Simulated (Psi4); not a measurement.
**C6H14 (2-methylpentane): CAM-B3LYP/6-31G(d) (spherical functions)**

Aim: the energy change on altering one bond length of C6H14 (2-methylpentane) at CAM-B3LYP/6-31G* (spherical functions), from 2 runs. 

The calculation is run with Psi4 1.11.

3 further runs of the same task are left out: 3 that didn't finish.

### Step 1. The structure to begin with

The species is C6H14 (20 atoms), meant as a singlet with charge 0. SMILES: `CCCC(C)C`. The shape is that of a PBE0-D4/def2-TZVP optimisation. This is one conformer, not always the lowest.

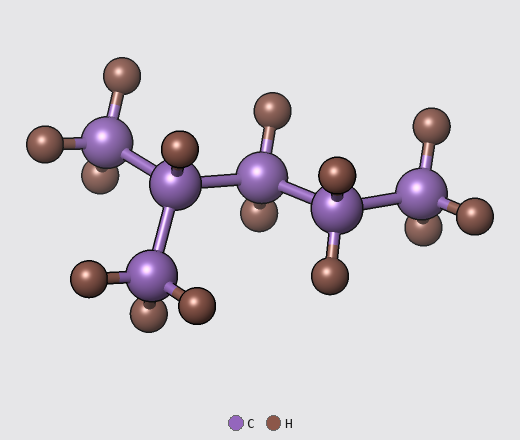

The structure, seen from a chosen angle (carbon purple, hydrogen brown).

### Step 2. Energy and gradient at CAM-B3LYP/6-31G(d) (spherical functions)

The input, input.inp:

```
memory 2.2 GB

molecule {
  0 1
  C
  C 1 r2
  C 2 r3 1 a3
  C 3 r4 2 a4 1 d4
  C 4 r5 3 a5 2 d5
  C 4 r6 5 a6 3 d6
  H 1 r7 2 a7 3 d7
  H 1 r8 7 a8 2 d8
  H 1 r9 8 a9 7 d9
  H 2 r10 1 a10 8 d10
  H 2 r11 10 a11 3 d11
  H 3 r12 2 a12 11 d12
  H 3 r13 12 a13 4 d13
  H 4 r14 5 a14 6 d14
  H 5 r15 4 a15 14 d15
  H 5 r16 15 a16 4 d16
  H 5 r17 15 a17 16 d17
  H 6 r18 4 a18 14 d18
  H 6 r19 18 a19 4 d19
  H 6 r20 18 a20 19 d20

  r2 = 1.519133
  r3 = 1.520213
  a3 = 112.57937
  r4 = 1.526117
  a4 = 115.24905
  d4 = -175.70965
  r5 = 1.521797
  a5 = 110.40585
  d5 = 173.47691
  r6 = 1.522361
  a6 = 110.44845
  d6 = -124.81349
  r7 = 1.093779
  a7 = 111.05384
  d7 = -59.69673
  r8 = 1.092469
  a8 = 107.66627
  d8 = 122.53042
  r9 = 1.093721
  a9 = 107.72121
  d9 = -115.56943
  r10 = 1.096657
  a10 = 109.60791
  d10 = 58.47053
  r11 = 1.094516
  a11 = 106.11109
  d11 = -118.46797
  r12 = 1.098717
  a12 = 109.33311
  d12 = -60.69039
  r13 = 1.097206
  a13 = 105.84781
  d13 = -116.50591
  r14 = 1.09877
  a14 = 107.96882
  d14 = -117.8642
  r15 = 1.093074
  a15 = 111.40676
  d15 = -60.37375
  r16 = 1.093171
  a16 = 107.9569
  d16 = -122.62809
  r17 = 1.094904
  a17 = 107.60359
  d17 = -115.93401
  r18 = 1.091731
  a18 = 112.19049
  d18 = -57.53864
  r19 = 1.093061
  a19 = 107.56664
  d19 = -122.30336
  r20 = 1.095226
  a20 = 107.79776
  d20 = -115.76408
  symmetry c1
  no_reorient
  no_com
}

set {
  basis 6-31G*
  reference rks
  puream true
  e_convergence 1e-09
  d_convergence 1e-08
  scf_type pk
  dft_radial_points 99
  dft_spherical_points 590
}

E, wfn = gradient('cam-b3lyp', return_wfn=True)
oeprop(wfn, 'MAYER_INDICES', 'DIPOLE', 'LOWDIN_CHARGES', title='CAM-B3LYP')
print_variables()
```

The run is started by

```sh
$ psi4 input.inp input.out -n 1
```

input.out (excerpt; [...] marks lines left out):

```text
[...]
  Running in c1 symmetry.
[...]
  Nuclear repulsion =  254.738473436780623
[...]
  Multiplicity = 1
[...]
  Nalpha       = 25
  Nbeta        = 25
[...]
    Number of basis functions: 112
[...]
   @RKS iter   1:  -236.54651913891857   -5.23706e-01   7.34717e-03 ADIIS/DIIS
[...]
   @RKS iter  11:  -236.92146424918093   -2.84217e-12   5.72276e-09 DIIS
[...]
    Orbital Energies [Eh]
    ---------------------
    Doubly Occupied:
       1A    -10.245485     2A    -10.237998     3A    -10.234656
       4A    -10.231797     5A    -10.229798     6A    -10.229762
       7A     -0.894403     8A     -0.840201     9A     -0.756241
      10A     -0.748868    11A     -0.663133    12A     -0.626172
      13A     -0.540130    14A     -0.510688    15A     -0.505082
      16A     -0.481220    17A     -0.457737    18A     -0.442246
      19A     -0.438765    20A     -0.422438    21A     -0.406609
      22A     -0.389798    23A     -0.374193    24A     -0.372046
      25A     -0.364689
[...]
  @RKS Final Energy:  -236.92146424918093
   => Energetics <=
    Nuclear Repulsion Energy =            254.7384734367806232
    One-Electron Energy =                -821.7224963350287226
    Two-Electron Energy =                 357.0507767148928338
    DFT Exchange-Correlation Energy =     -26.9882180658256488
    Empirical Dispersion Energy =           0.0000000000000000
    VV10 Nonlocal Energy =                  0.0000000000000000
    Total Energy =                       -236.9214642491809286
[...]
  -Total Gradient:
     Atom            X                  Y                   Z
    ------   -----------------  -----------------  -----------------
       1        0.000009420579    -0.000110161584     0.002799617097
       2        0.000052546689    -0.002857242535    -0.001504058800
       3       -0.000316827244     0.002916697237     0.001677413112
       4        0.002579624646    -0.001591268886    -0.000807819097
       5        0.000166390085     0.002514050910    -0.000858380074
       6       -0.002083931556    -0.001002255323    -0.001397688192
       7       -0.001050218097     0.000590820502     0.000596017287
       8        0.000004154213    -0.001294620022     0.000554319641
       9        0.001055836963     0.000578304250     0.000602016669
      10        0.000866137537    -0.000715346313    -0.000265505123
      11       -0.000846085932    -0.000710251751    -0.000203879746
      12       -0.000813199655     0.000489782721     0.000480541742
[...]
 Multipole Moments:
 ------------------------------------------------------------------------------------
     Multipole            Electronic (a.u.)      Nuclear  (a.u.)        Total (a.u.)
 ------------------------------------------------------------------------------------
 L = 1.  Multiply by 2.5417464519 to convert [e a0] to [Debye]
 Dipole X            :         -0.5550205            0.5355635           -0.0194571
 Dipole Y            :          0.1498020           -0.1232236            0.0265784
 Dipole Z            :          0.3763776           -0.3676735            0.0087041
 Magnitude           :                                                    0.0340698
[...]
```

Wall time 87 s (1 thread of AMD EPYC 7B13 (Zen 3), shared host); peak memory 1.1 GiB.

### Step 3. The distorted shape: the energy at CAM-B3LYP/6-31G(d) (spherical functions)

The input, job.dat:

```
memory 2200 MB

molecule system {
  0 1
  C      2.623271    -0.867428    -0.171266
  C      1.247151    -0.860768     0.472174
  C      0.250581    -0.002258    -0.289966
  C     -1.124319     0.130502     0.358924
  C     -1.976509     1.134162    -0.404166
  C     -1.844529    -1.206488     0.465404
  H      2.577161    -1.253548    -1.193586
  H      3.326431    -1.489968     0.386854
  H      3.039911     0.142592    -0.221226
  H      1.324341    -0.492678     1.502324
  H      0.877681    -1.888548     0.543764
  H      0.126161    -0.403768    -1.305096
  H      0.803900     1.302400    -0.452210
  H     -0.974649     0.517242     1.376434
  H     -2.951369     1.272292     0.070574
  H     -1.488079     2.110482    -0.461256
  H     -2.152839     0.790622    -1.428716
  H     -1.293839    -1.923938     1.076864
  H     -2.834239    -1.082998     0.912624
  H     -1.982479    -1.648768    -0.527006
  symmetry c1
  no_reorient
  no_com
}

set globals {
  basis 6-31G*
  reference rks
  puream true
  e_convergence 1e-09
  d_convergence 1e-08
  scf_type pk
  dft_radial_points 99
  dft_spherical_points 590
}

energy_value, wavefunction = energy("cam-b3lyp", return_wfn=True)
oeprop(wavefunction, "MAYER_INDICES", "WIBERG_LOWDIN_INDICES", "MULLIKEN_CHARGES", title="CAM-B3LYP")
```

The run is started by

```sh
$ psi4 job.dat job.out -n 1
```

job.out (excerpt; [...] marks lines left out):

```text
[...]
  Running in c1 symmetry.
[...]
  Nuclear repulsion =  253.433620944585954
[...]
  Multiplicity = 1
[...]
  Nalpha       = 25
  Nbeta        = 25
[...]
    Number of basis functions: 112
[...]
   @RKS iter   1:  -236.49864062058532   -6.19765e-01   7.40020e-03 ADIIS/DIIS
[...]
   @RKS iter  11:  -236.88565913561467   -6.59384e-12   7.41230e-09 DIIS
[...]
  @RKS Final Energy:  -236.88565913561467
   => Energetics <=
    Nuclear Repulsion Energy =            253.4336209445859538
    One-Electron Energy =                -819.0533342491110034
    Two-Electron Energy =                 355.6503078103779103
    DFT Exchange-Correlation Energy =     -26.9162536414675451
    Empirical Dispersion Energy =           0.0000000000000000
    VV10 Nonlocal Energy =                  0.0000000000000000
    Total Energy =                       -236.8856591356146453
[...]
 Multipole Moments:
 ------------------------------------------------------------------------------------
     Multipole            Electronic (a.u.)      Nuclear  (a.u.)        Total (a.u.)
 ------------------------------------------------------------------------------------
 L = 1.  Multiply by 2.5417464519 to convert [e a0] to [Debye]
 Dipole X            :         12.3084373          -12.3739853           -0.0655480
 Dipole Y            :         26.4593836          -26.6115995           -0.1522159
 Dipole Z            :         -5.3452188            5.4177806            0.0725617
 Magnitude           :                                                    0.1809183
[...]
  Mulliken Charges: (a.u.)
   Center  Symbol    Alpha    Beta     Spin     Total
       1     C     3.21921  3.21921  0.00000 -0.43841
       2     C     3.12473  3.12473  0.00000 -0.24946
       3     C     3.09619  3.09619  0.00000 -0.19239
       4     C     3.03042  3.03042  0.00000 -0.06085
       5     C     3.21892  3.21892  0.00000 -0.43783
       6     C     3.22487  3.22487  0.00000 -0.44974
       7     H     0.42969  0.42969  0.00000  0.14061
       8     H     0.42968  0.42968  0.00000  0.14064
       9     H     0.42719  0.42719  0.00000  0.14563
      10     H     0.43299  0.43299  0.00000  0.13402
      11     H     0.43082  0.43082  0.00000  0.13837
[...]
```

Run time: 59 s. Hardware: 1 thread of AMD EPYC 7B13 (Zen 3), shared host; peak memory 1.1 GiB.

### Step 4. Results

At CAM-B3LYP/6-31G* (spherical functions):

| quantity | value |
| --- | --- |
| first shape: total energy | -236.92146 Eh |
| first shape: dipole moment | 0.09 D |
| first shape: HOMO energy | -9.92 eV |
| first shape: LUMO energy | 3.73 eV |
| first shape: HOMO–LUMO gap | 13.66 eV |
| first shape: largest force on an atom | 0.174 eV/Å |
| distorted shape: total energy | -236.88566 Eh |
| distorted shape: dipole moment | 0.46 D |
| distorted shape: HOMO energy | -9.63 eV |
| distorted shape: LUMO energy | 2.97 eV |
| distorted shape: HOMO–LUMO gap | 12.60 eV |
| energy change with the C3–H13 bond stretched from 1.097 to 1.426 Å | 0.974 eV |

**Reading.** With the C3–H13 bond stretched from 1.097 to 1.426 Å the energy rises by 0.97 eV (22.5 kcal/mol). The first shape isn't relaxed at this level, so the change isn't measured from a minimum.
